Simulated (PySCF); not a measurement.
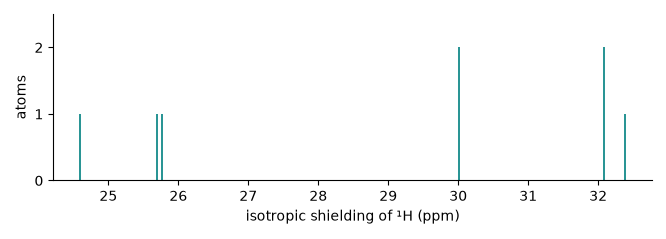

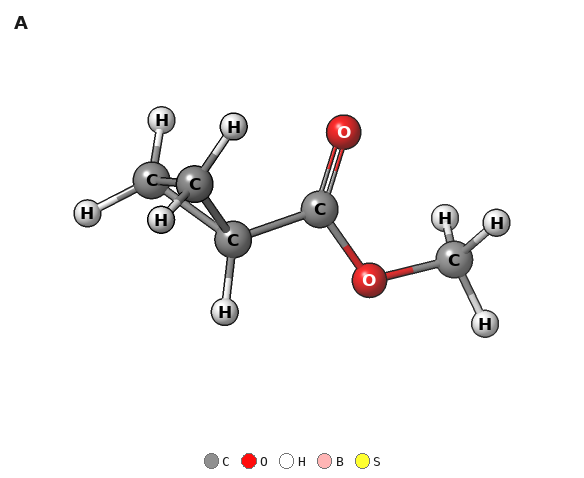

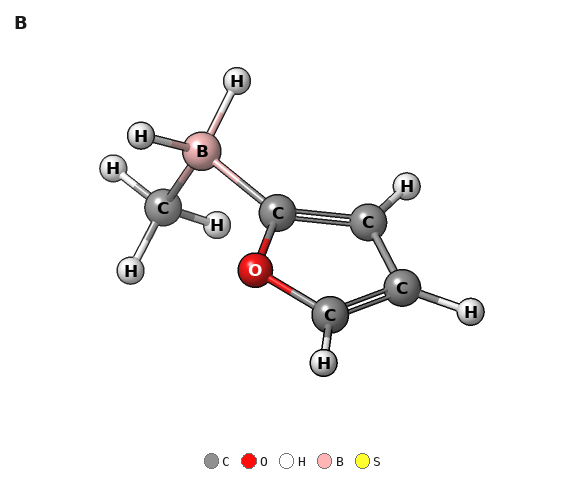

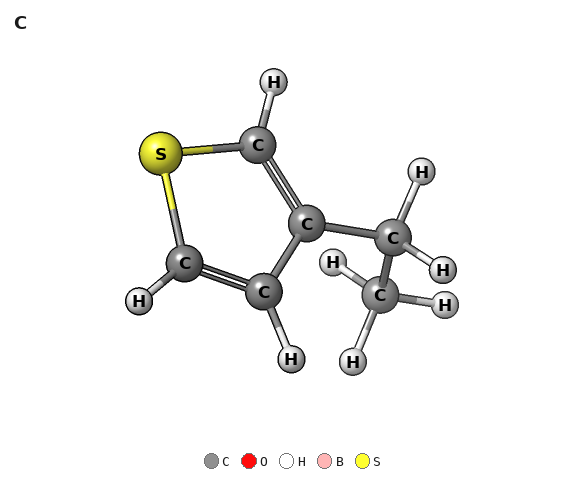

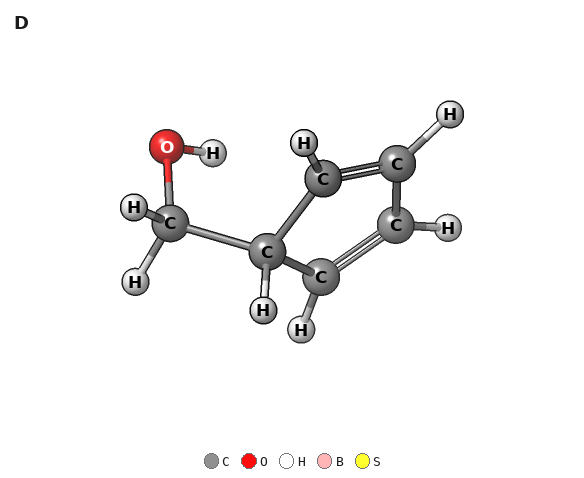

The sticks are computed shieldings of one of the molecules, for one fixed geometry (GFN2-xTB) with near-equal lines merged to their mean. Low shielding means a high chemical shift. Method: GIAO PBE0/pcSseg-1 NMR shielding, non-relativistic, gas phase (PySCF 2.14.0).

Which molecule gives this pattern?

Answer. B, `C[BH2-]c1ccco1`. Its 8 H atoms give lines at 24.60, 25.70, 25.77, 30.01 (2 atoms), 32.08 (2 atoms), 32.38 ppm.

The geometry is semi-empirical. Around B such bond lengths and angles can be off by a tenth of an ångström or more and by several degrees, and values that hang on the shape move with them.

Timing: 4 timed runs behind this (PBE0/pcSseg-1 NMR shielding; inputs of 15 atoms) took 14 to 28 s of wall time each, on one thread (processor not recorded).
